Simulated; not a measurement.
# Bands of honeycomb AlN 3 layers along high-symmetry lines in an electric field

Honeycomb AlN 3 layers, with a = 3.218 Å in the plane. Calculated with the PBE functional (a plane-wave cutoff of 420 eV and 18 × 18 × 1 k-points). The field stands at right angles to the layer. Each panel has its zero at its own valence-band top.

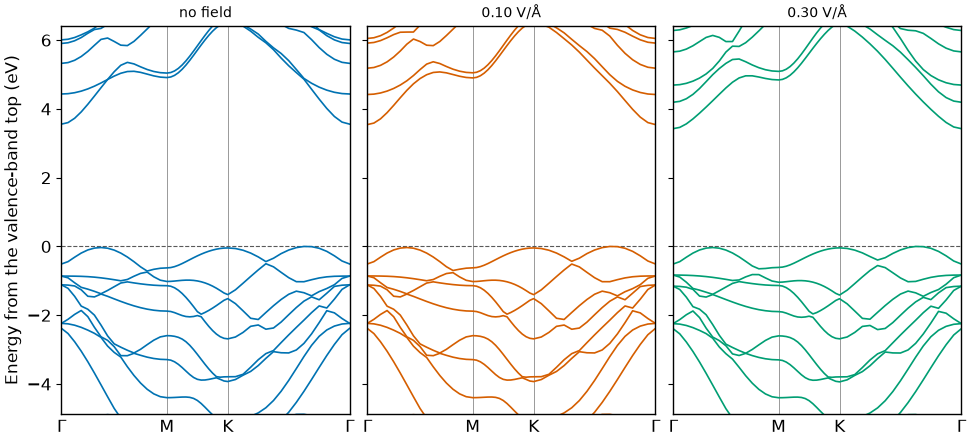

```
   field  gap on the path (eV)  smallest vertical gap (eV)                                     valence top  conduction bottom
no field                  3.56                        4.04  between Γ and K (about 38 % of the way from Γ)                  Γ
0.10 V/Å                  3.54                        4.02  between Γ and K (about 38 % of the way from Γ)                  Γ
0.30 V/Å                  3.43                        3.88  between Γ and K (about 38 % of the way from Γ)                  Γ
```

The gap on this path is largest with no field, 3.56 eV, and smallest with 0.30 V/Å, 3.43 eV. Gaps from PBE tend to fall short of measured ones, often by a third or more.

Wall times of the underlying runs (PBE-D3(BJ), AlN, 6 atoms, k-mesh 18×18×1, cutoff 420 eV), all on 2 threads of Arm Neoverse N1, shared host:

| run | runs | wall time |
| --- | --- | --- |
| SCF, bands and DOS | 1 | 23 s |
| SCF and bands | 2 | 28 to 40 s each |
